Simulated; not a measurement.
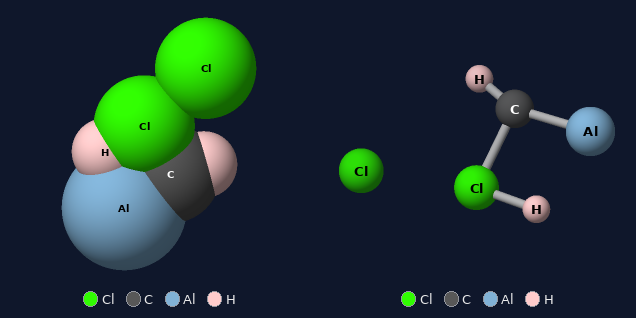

(Drawn from a calculation with the program.)

Both panels show the same species.

The species has charge −1 and is a spin singlet.

What does the picture show?

Formula CH₂AlCl₂⁻. Judged by distances it falls into 2 fragments: CH2AlCl, Cl. The point group is Cs. All atoms lie on one plane. Coordination: 1 Cl bent; 1 C trigonal planar.

Time and hardware: the run behind this (6 atoms in its input) needed 32 s of wall time on 2 threads of Arm Neoverse V1. The host was shared, so the time is rough. The program was a development build.
